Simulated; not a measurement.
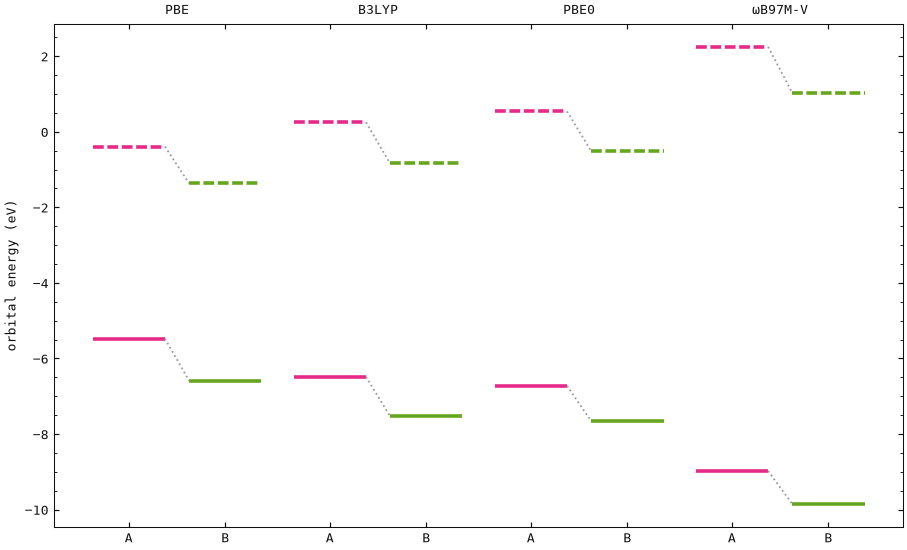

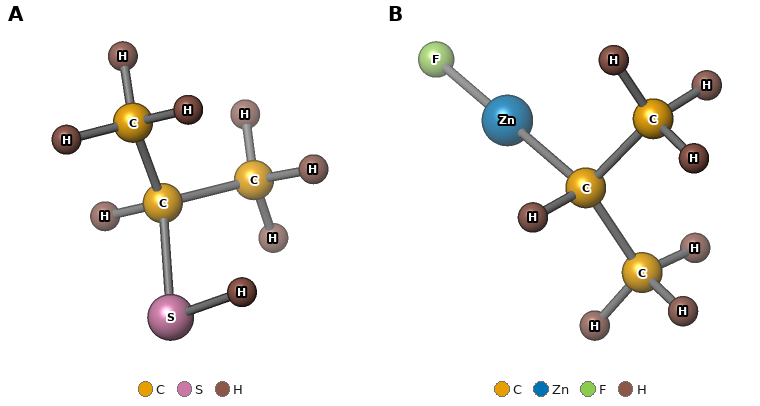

One change: A, C₃H₈S (SMILES CC(C)S), becomes B, C₃H₇FZn (SMILES C[CH](C)[Zn][F]). SH on C is replaced by ZnF (bound through Zn). HOMO (solid) and LUMO (dashed) computed in def2-TZVPP at PBE0-D4/def2-TZVP geometries, both minima by their frequencies, gas phase. Empty levels above zero depend strongly on the basis.

> What does the change do to HOMO and LUMO?

PBE: the HOMO falls by 1.11 eV, the LUMO falls by 0.97 eV, and the separation goes from 5.08 to 5.22 eV. B3LYP: the HOMO falls by 1.04 eV, the LUMO falls by 1.09 eV, and the separation goes from 6.74 to 6.69 eV. PBE0: the HOMO falls by 0.94 eV, the LUMO falls by 1.05 eV, and the separation goes from 7.26 to 7.15 eV. ωB97M-V: the HOMO falls by 0.87 eV, the LUMO falls by 1.21 eV, and the separation goes from 11.22 to 10.88 eV.

> Do the functionals agree on the effect?

They agree on the direction for both levels; the HOMO shift lies between −1.11 and −0.87 eV and the LUMO shift between −1.21 and −0.97 eV, while the separations themselves differ by up to 6.1 eV between functionals.

Known limits of this run: one conformer of each flexible molecule.
